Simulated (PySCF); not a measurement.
# HfH2BrClO2 (SMILES [OH][Hf]([OH])([Cl])[Br]): levels of theory compared

We compute a comparison of 6 runs (HF/def2-SVP, PBE/def2-SVP, PBE0/def2-SVP, PBE/def2-SVPD, r2SCAN/def2-SVPD, PBE/def2-TZVP) of HfH2BrClO2. Input form: a Python script.

The results are computed with PySCF 2.14.0.

### 1 Starting point

HfH2BrClO2 has 7 atoms, charge 0, and is taken as a singlet. As SMILES, `[OH][Hf]([OH])([Cl])[Br]`. Geometry: a GFN2-xTB relaxation, a rough one for these elements and not checked as a minimum. This is one conformer, not always the lowest.

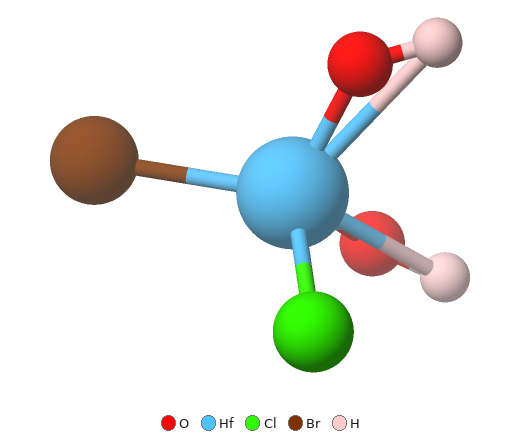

Viewed from a chosen angle; oxygen red, hafnium blue, chlorine green, bromine brown, hydrogen pink.

### 2 Energy and forces at HF/def2-SVP (core potential) (run 1)

Input file calc.py:

```python
from pyscf import gto

mol = gto.Mole()
mol.atom = [
    ('O', (-0.935160, 1.249310, -0.433390)),
    ('Hf', (0.413420, 0.134860, 0.170600)),
    ('O', (0.303490, -1.470990, -0.742660)),
    ('Cl', (-0.114350, -0.178940, 2.337920)),
    ('Br', (2.665180, 1.062350, -0.001680)),
    ('H', (-1.865140, 1.117660, -0.225310)),
    ('H', (-0.467440, -1.914260, -1.105480)),
]
mol.ecp = {'Hf': 'def2-svp'}
mol.verbose = 4
mol.max_memory = 1860
mol.spin = 0
mol.basis = 'def2-svp'
mol.build()

mf = mol.RHF()
mf.conv_tol = 1e-10
mf.kernel()
if not mf.converged:
    mf = mf.newton().run(mf.mo_coeff, mf.mo_occ)

energy = mf.e_tot
print('Final energy', energy)
grad = mf.nuc_grad_method().kernel()
mf.analyze()
```

Command:

```sh
$ OMP_NUM_THREADS=1 python calc.py
```

What it wrote:

```text
PySCF version 2.14.0

[... 96 lines left out ...]
MO #10  energy= -9.81557593472553  occ= 2
[... 21 lines left out ...]
MO #32  energy= -0.57021651643845  occ= 2
[... 21 lines left out ...]
MO #54  energy= 0.301741421238423  occ= 0
[... 21 lines left out ...]
MO #76  energy= 1.02978921589189   occ= 0
[... 21 lines left out ...]
MO #98  energy= 1.76187372712604   occ= 0
[... 21 lines left out ...]
MO #120 energy= 707.045149209981   occ= 0
[... 130 lines left out ...]
Dipole moment(X, Y, Z, Debye): -3.81743, -1.36119, -1.47095
```

It took 36 s on 1 thread of Intel Xeon at 2.70GHz, shared host; peak memory 0.32 GiB.

### 3 Energy and forces at PBE/def2-SVP (core potential) (run 2)

Input file run.py:

```python
# [OH][Hf]([OH])([Cl])[Br]
from pyscf import gto, dft

mol = gto.Mole()
mol.atom = '''
O   -0.935160   1.249310  -0.433390
Hf   0.413420   0.134860   0.170600
O    0.303490  -1.470990  -0.742660
Cl  -0.114350  -0.178940   2.337920
Br   2.665180   1.062350  -0.001680
H   -1.865140   1.117660  -0.225310
H   -0.467440  -1.914260  -1.105480
'''
mol.max_memory = 1860
mol.basis = 'def2-svp'
mol.ecp = {'Hf': 'def2-svp'}
mol.spin = 0
mol.verbose = 4
mol.build()

mf = dft.RKS(mol, xc='pbe')
mf.grids.level = 5
mf.conv_tol = 1e-10
mf.kernel()
if not mf.converged:
    mf = mf.newton().run(mf.mo_coeff, mf.mo_occ)

etot = mf.e_tot
print('E(%s) = %.9f' % ('PBE', etot))
grad = mf.nuc_grad_method().kernel()
mf.analyze()
```

Command:

```sh
$ OMP_NUM_THREADS=1 python run.py
```

What it wrote:

```text
PySCF version 2.14.0

[... 120 lines left out ...]
MO #10  energy= -8.38734732795456  occ= 2
[... 21 lines left out ...]
MO #32  energy= -0.343113228351243 occ= 2
[... 21 lines left out ...]
MO #54  energy= 0.168470645621444  occ= 0
[... 21 lines left out ...]
MO #76  energy= 0.74526194540817   occ= 0
[... 21 lines left out ...]
MO #98  energy= 1.44258055068639   occ= 0
[... 21 lines left out ...]
MO #120 energy= 707.020669368197   occ= 0
[... 130 lines left out ...]
Dipole moment(X, Y, Z, Debye): -3.67010, -1.29200, -1.43527
```

Run time: 80 s. Hardware: 1 thread of Intel Xeon at 2.70GHz, shared host; peak memory 1.2 GiB.

Runs 3 to 5 aren't shown in full; the table further down has their settings and results.

### 4 Energy and gradient at PBE/def2-TZVP (core potential) (run 6)

Input file input.py:

```python
from pyscf import gto, dft

molecule = gto.M(
    atom='''
O     -0.935160     1.249310    -0.433390
Hf     0.413420     0.134860     0.170600
O      0.303490    -1.470990    -0.742660
Cl    -0.114350    -0.178940     2.337920
Br     2.665180     1.062350    -0.001680
H     -1.865140     1.117660    -0.225310
H     -0.467440    -1.914260    -1.105480
''',
    spin=0,
    ecp={'Hf': 'def2-svp'},
    max_memory=1860,
    charge=0,
    verbose=4,
    basis='def2-tzvp',
)

mf = dft.RKS(molecule, xc='pbe')
mf.grids.level = 5
mf.conv_tol = 1e-10
mf.kernel()
if not mf.converged:
    mf = mf.newton().run(mf.mo_coeff, mf.mo_occ)

e_tot = mf.e_tot
print('E = %.10f Eh' % e_tot)
grad = mf.nuc_grad_method().kernel()
dip = mf.dip_moment()
pop, q = mf.mulliken_pop()
```

Command:

```sh
$ OMP_NUM_THREADS=1 python input.py
```

What it wrote:

```text
PySCF version 2.14.0

[... 86 lines left out ...]
converged SCF energy = -3233.68266902129
[... 15 lines left out ...]
Dipole moment(X, Y, Z, Debye): -3.49139, -1.23797, -1.33032
[... 207 lines left out ...]
charge of    6H =      0.31833
```

It took 4.1 min on 1 thread of Intel Xeon at 2.70GHz, shared host; peak memory 3.1 GiB.

### 5 Overview of the runs

```csv
run,level,integration grid,energy (Eh),dipole moment (D),HOMO energy (eV),LUMO energy (eV),wall time
1,HF/def2-SVP (core potential),–,-3229.980871,4.31,-11.47,1.72,36 s
2,PBE/def2-SVP (core potential),5,-3233.015079,4.15,-7.08,-1.38,80 s
3,PBE0/def2-SVP (core potential),5,-3233.106748,4.23,-8.45,-0.62,70 s
4,PBE/def2-SVPD (core potential),5,-3233.039629,3.82,-7.29,-1.70,2.5 min
5,r2SCAN/def2-SVPD (core potential),5,-3233.668074,3.92,-7.64,-1.36,3 min
6,PBE/def2-TZVP (core potential),5,-3233.682669,3.94,-7.21,-1.50,4.1 min
```

### 6 What came out

| quantity | value |
| --- | --- |
| run 6: total energy | -3233.68267 Eh |
| run 6: dipole moment | 3.94 D |
| run 6: HOMO energy | -7.21 eV |
| run 6: LUMO energy | -1.50 eV |
| run 6: HOMO–LUMO gap | 5.71 eV |
| run 6: largest force on an atom | 2.646 eV/Å |

What this shows: The dipole moment runs from 3.82 D (PBE/def2-SVPD) to 4.31 D (HF/def2-SVP). The two ends differ in method and basis. The HOMO–LUMO gap runs from 5.59 eV (PBE/def2-SVPD) to 13.19 eV (HF/def2-SVP). Totals of different functionals can't be ranked against each other. All runs together took 13 min, the longest 4.1 min.
